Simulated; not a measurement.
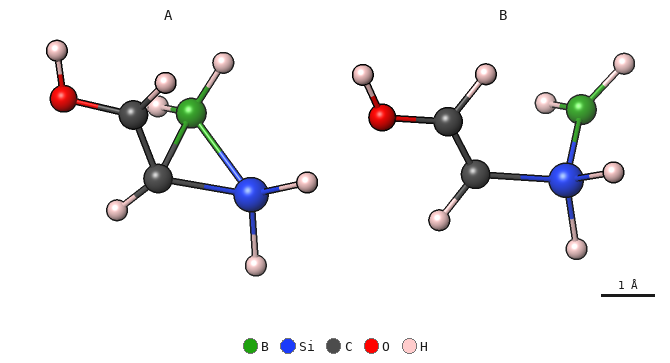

Two geometries of C$_{2}$H$_{7}$BOSi (coarse preliminary run), drawn at one scale. One is the start of a relaxation, the other its converged end. A ball-and-stick model, seen from a free direction.

Method: RKS PBE-D4/def2-SVP. Set-up: force threshold 0.03 eV/Å; at most 200 steps.

Question: Which geometry has the lower energy?

Answer: Structure A is the relaxed one. The start comes from a force field. After 22 accepted moves (24 points after the start) the energy has fallen by 95.8 kJ/mol. Largest force component: 3.5 eV/Å at the start, 0.027 eV/Å at the end. The line search rejected the trial steps at points 15, 23 of the run, counted from 0. The atom that moves furthest after the best rigid fit is an H atom (1.57 Å). By element the largest moves are H 1.57 Å, B 1.25 Å, O 0.91 Å, C 0.47 Å, Si 0.47 Å. Some distances before and after: B–C 3.640 → 2.002 Å, B–C 3.053 → 1.796 Å, B–Si 1.896 → 2.007 Å, C–C 1.304 → 1.396 Å. Bond angles that change, for instance: B–Si–C 109.9° → 55.2°, B–Si–H 106.4° → 126.2°, Si–B–H 119.8° → 101.7°. The run took 25 s on 4 threads of Arm Neoverse V2, on a shared host.
